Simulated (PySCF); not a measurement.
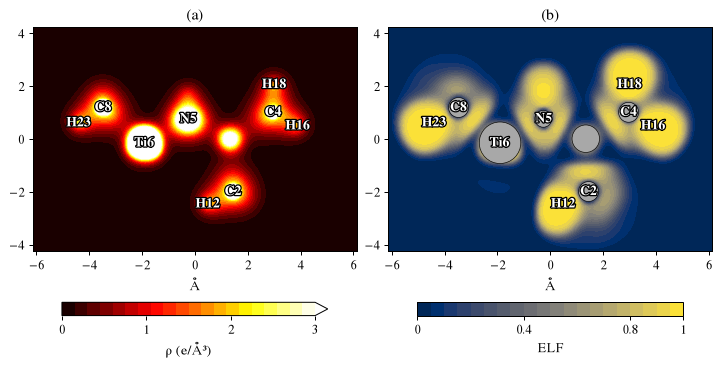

C6H19NTi2. (a) electron density; (b) electron localisation function on the plane of atoms N5, Ti6 and C8. Grey discs cover the atomic cores in the ELF map.

Geometry: PBE0-D3(BJ)/def2-SVP.

Computed with wB97X-D/def2-SVPD, SCF density, gas phase (PySCF).

```xyz
28

Ti    0.2411   -1.4998    0.6828
C    -1.7761   -1.3257    1.0679
C     0.4930   -2.6800   -0.9915
C     1.1714   -2.4766    2.2419
N     1.0167    0.1787    0.3855
Ti    0.1549    1.5821   -0.5043
C    -0.9964    0.8401   -2.0476
C     1.5306    2.9150   -1.2663
C    -1.0542    2.6243    0.8052
H    -2.2950   -2.1689    0.5776
H    -1.9138   -1.4091    2.1614
H    -2.2280   -0.3811    0.7240
H     1.5631   -2.7497   -1.2509
H     0.1107   -3.6929   -0.7715
H    -0.0545   -2.2685   -1.8558
H     0.6519   -3.4383    2.4025
H     1.1121   -1.8775    3.1668
H     2.2309   -2.6825    2.0103
H     1.9876    0.3229    0.6833
H    -1.8078    1.5553   -2.2698
H    -0.3444    0.7508   -2.9355
H    -1.4408   -0.1462   -1.8360
H     0.9745    3.7333   -1.7583
H     2.1621    3.3449   -0.4701
H     2.1748    2.4206   -2.0136
H    -0.4391    3.4100    1.2803
H    -1.4837    1.9872    1.5945
H    -1.8714    3.1083    0.2418
```

> Interpret the plot.

Atoms in the plane: C, N, Ti and H.
Ti–N (1.87 Å): ρ at the midpoint is about 0.96 e/Å³; the ELF peaks at about 0.85 in the valence shell of N, 0.6 Å from its nucleus, and is about 0.30 at the midpoint.
C–Ti (2.06 Å): ρ at the midpoint is about 0.8 e/Å³; the ELF peaks at about 0.95 in the valence shell of C, 0.7 Å from its nucleus, and is about 0.60 at the midpoint.
C–H (1.10 Å): the density is about 1.8 e/Å³ at the midpoint; the ELF climbs to about 1 towards the hydrogen, as it does in any bond to H: an ordinary covalent bond to hydrogen.

The TDDFT wB97X-D/def2-SVPD run behind this (28 atoms in its input) took 3.5 min of wall time on 2 threads of Intel Xeon Platinum 8488C, with a peak memory of 3 GiB. The host was shared with other jobs.
